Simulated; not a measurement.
```xyz
5
charge 0, multiplicity 2
C     0.6223   -1.9670    1.4315
C     0.2187   -1.0583    0.6309
C    -0.0413    0.0475   -0.0661
C    -0.2908    1.0511   -0.7148
H    -0.5089    1.9268   -1.2815
```

Describe the molecule in this file.

It has 5 atoms: 4 carbon and 1 hydrogen (C4H). It is an open-shell species. All atoms lie on one plane. Coordination, clear cases only: 2 C linear.

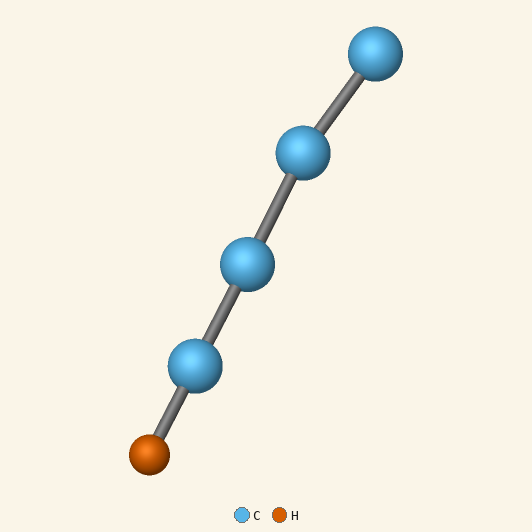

The picture comes from a calculation with the program.

The wB97M-V/def2-TZVPP run behind this (5 atoms in its input) took 23 s (wall time) on 2 threads of Arm Neoverse V2. The host was shared, so the time is rough. The program was a development build.
